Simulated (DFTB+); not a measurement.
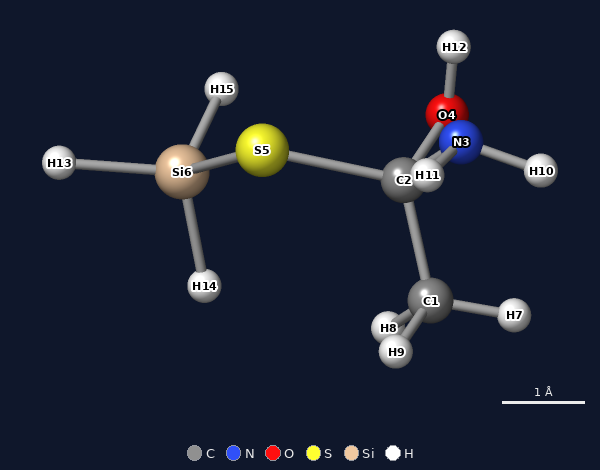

Fig. 1: The structure as given in the input (ball-and-stick view, seen at a tilt; atoms are numbered from 1 in the order of the input).

**Run report: C₂H₉NOSSi, single-point calculation**

C₂H₉NOSSi, SMILES CC(N)(O)S[SiH3], computed with GFN2-xTB, R-SCC, dispersion built in (DFTB+ 25.1).

The geometry: force field.

### Input (dftb_in.hsd)
```
# GFN2-XTB single point
Geometry = xyzFormat {
  <<< "geo.xyz"
}
Hamiltonian = xTB {
  Method = "GFN2-xTB"
  MaxSCCIterations = 100
  Mixer = Anderson {
    MixingParameter = 0.1
  }
}
Options = {
  WriteResultsTag = Yes
}
ParserOptions = {
  ParserVersion = 14
}
```

### File geo.xyz
```
15

C     -0.465000    -1.264500     0.728100
C      0.561700    -0.196100     0.375200
N      1.538100    -0.159900     1.393400
O      1.316100    -0.569500    -0.787900
S     -0.084900     1.466300     0.225500
Si    -1.192700     1.515500    -1.589400
H     -0.044600    -2.213300     0.853400
H     -1.198500    -1.318200    -0.104300
H     -1.050600    -0.950900     1.677500
H      1.819200    -1.115900     1.675400
H      1.132300     0.249300     2.255600
H      2.098900    -0.085700    -0.674200
H     -1.932600     2.835400    -1.716100
H     -2.240800     0.435800    -1.542900
H     -0.278500     1.321000    -2.740000
```

Run on 1 thread of Intel Xeon @ 2.50GHz (Skylake/Cascade Lake), 32 GiB of memory available, shared host.

Run as:
```bash
dftb+ > dftb.out
```

### What the program printed
```
|  DFTB+ development version (commit: a23bfb2)

Reading input file 'dftb_in.hsd'
Parser version: 14

--------------------------------------------------------------------------------

Processed input in HSD format written to 'dftb_pin.hsd'

Starting initialization...
--------------------------------------------------------------------------------
OpenMP threads:              1
Chosen random seed:          364283302
Current stacksize:           unlimited
Mode:                        Static calculation
Self consistent charges:     Yes
SCC-tolerance:                 0.100000E-04
Max. scc iterations:                    100
Shell resolved Hubbard:      Yes
Spin polarisation:           No
Nr. of up electrons:            19.000000
Nr. of down electrons:          19.000000
Periodic boundaries:         No
Electronic solver:           Relatively robust
Mixer:                       Anderson mixer
Mixing parameter:                  0.100000
Nr. of chrg. vectors to mix:              4
Max. SCC-cycles:                        100
tblite library version:      0.3.0
-> parametrization:          GFN2-xTB
-> repulsion:                Yes
-> dispersion:               Yes
-> halogen bonding:          No
-> electrostatics:           Yes
   -> isotropic:             Yes
   -> anisotropic:           Yes
   -> third-order:           Yes
Electronic temperature:              0.950045E-03 H      0.258520E-01 eV
Initial charges:             Set automatically (system chrg:   0.000E+00)
Included shells:             C:  s, p
                             N:  s, p
                             O:  s, p
                             S:  s, p, d
                            Si:  s, p, d
                             H:  s
Extra options:
                             Mulliken analysis

--------------------------------------------------------------------------------

***  Geometry step: 0

 iSCC Total electronic   Diff electronic      SCC error
    1   -0.20790798E+02    0.00000000E+00    0.12788322E+01
    2   -0.20800777E+02   -0.20790798E+02    0.12596562E+01
    3   -0.20902316E+02   -0.99789407E-02    0.45768180E+00
    4   -0.20990690E+02   -0.10153982E+00    0.31297263E+00
    5   -0.20934525E+02   -0.88373230E-01    0.38004154E+00
    6   -0.21002744E+02    0.56164664E-01    0.19289007E+00
    7   -0.21002146E+02   -0.68219120E-01    0.16716347E+00
    8   -0.21001015E+02    0.59817175E-03    0.74384367E-01
    9   -0.21001900E+02    0.11311575E-02    0.51224529E-01
   10   -0.21002087E+02   -0.88542208E-03    0.34938860E-01
   11   -0.21001899E+02   -0.18671214E-03    0.23673010E-01
   12   -0.21001965E+02    0.18834234E-03    0.97218873E-02
   13   -0.21002063E+02   -0.66612318E-04    0.75238389E-02
   14   -0.21002475E+02   -0.98136500E-04    0.38962015E-02
   15   -0.21002482E+02   -0.41160683E-03    0.32934388E-02
   16   -0.21002472E+02   -0.74905727E-05    0.27325245E-02
   17   -0.21002489E+02    0.10157392E-04    0.30569877E-02
   18   -0.21002518E+02   -0.16820941E-04    0.29036390E-02
   19   -0.21002544E+02   -0.29011192E-04    0.22337961E-02
   20   -0.21002534E+02   -0.25934456E-04    0.12871712E-02
   21   -0.21002526E+02    0.10145608E-04    0.96908960E-03
   22   -0.21002520E+02    0.79546257E-05    0.48151114E-03
   23   -0.21002521E+02    0.61974951E-05    0.30748646E-03
   24   -0.21002519E+02   -0.74918530E-06    0.16959798E-03
   25   -0.21002514E+02    0.12810048E-05    0.17300202E-03
   26   -0.21002511E+02    0.50123490E-05    0.15914047E-03
   27   -0.21002508E+02    0.37334838E-05    0.13123588E-03
   28   -0.21002508E+02    0.23024268E-05    0.14082585E-03
   29   -0.21002508E+02    0.34006847E-06    0.13697603E-03
   30   -0.21002505E+02    0.32001649E-06    0.92627998E-04
   31   -0.21002505E+02    0.21301579E-05    0.76447116E-04
   32   -0.21002505E+02    0.16444558E-06    0.41513947E-04
   33   -0.21002506E+02   -0.22596040E-06    0.30158939E-04
   34   -0.21002506E+02   -0.41205211E-06    0.17325903E-04
   35   -0.21002506E+02   -0.35889366E-06    0.12060117E-04
   36   -0.21002507E+02   -0.17555620E-06    0.84602341E-05

Total Energy:                      -20.8391367948 H         -567.0618 eV
Extrapolated to 0K:                -20.8391367948 H         -567.0618 eV
Total Mermin free energy:          -20.8391367948 H         -567.0618 eV
Force related energy:              -20.8391367948 H         -567.0618 eV

--------------------------------------------------------------------------------
--------------------------------------------------------------------------------
SCC                                    +       0.06 ( 93.6%)       0.06 ( 94.1%)
--------------------------------------------------------------------------------
Missing                                +       0.00 (  6.4%)       0.00 (  5.9%)
Total                                  =       0.07 (100.0%)       0.07 (100.0%)
--------------------------------------------------------------------------------
```

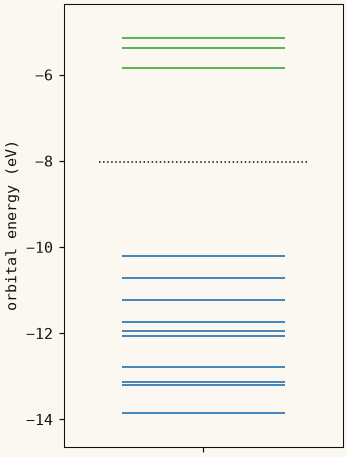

Fig. 2: Orbital energies near the frontier; the dotted line parts filled from empty levels, and levels within 0.02 eV of each other stand side by side. Highest filled −10.21 eV, lowest empty −5.84 eV, 4.37 eV apart.

### Summary

| quantity | value |
| --- | --- |
| outcome | converged |
| Mermin free energy | −20.839137 hartree |
| basis functions | 43 |
| HOMO | −10.21 eV |
| LUMO | −5.84 eV |
| dipole moment | 1.70 D |
| peak memory | 0.072 GiB |

### Remarks

Settings chosen away from the usual ones: mixer_damping.

Time and hardware: the DFTB+ run behind this (15 atoms in its input) took 0.12 s of wall time on one thread of Intel Xeon Platinum 8259CL (Skylake/Cascade Lake). The machine was shared with other jobs.
